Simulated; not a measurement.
```xyz
7
charge 0, multiplicity 1
B    -1.3698    0.4512   -0.8039
Al    0.3106    0.1613    0.4530
S     1.6584   -1.5047   -0.0128
H    -2.4303   -0.0667   -0.5926
H    -1.3350    1.1539   -1.7748
H     0.6827    1.0527    1.7148
H     2.4833   -1.2476    1.0162
```

Work out the structure from the coordinates.

Formula AlBH4S. As SMILES it reads `[BH2][AlH][SH]`. Among its groups: B–H bond. This geometry has Cs symmetry. Coordination: 1 B trigonal planar; 1 Al trigonal planar; 1 S bent.

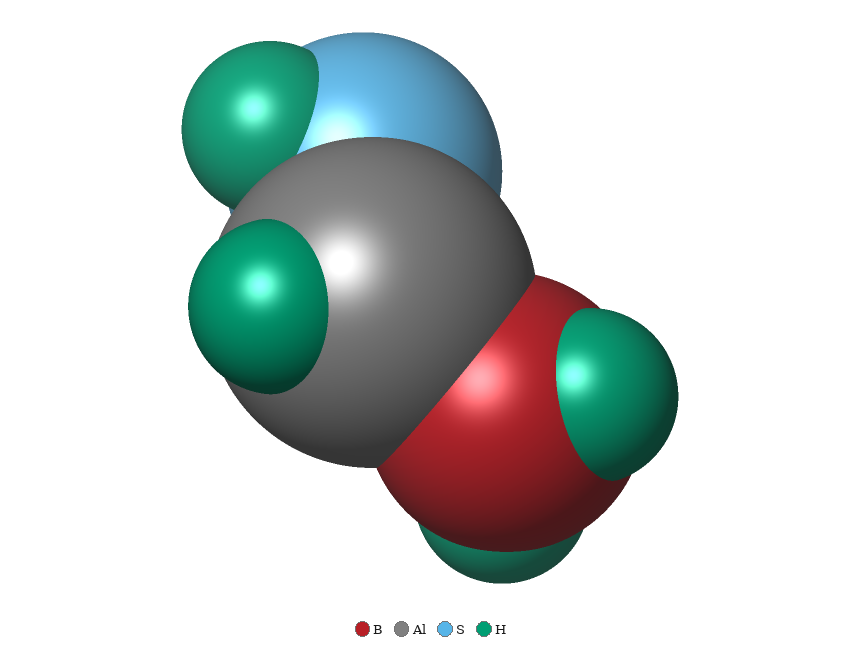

The picture comes from a calculation with the program.

Time and hardware: the wB97M-V/def2-TZVPP run behind this (7 atoms in its input) needed 8 s of wall time on 2 threads of Arm Neoverse V2. The host was shared, so the time is rough. The program was a development build.
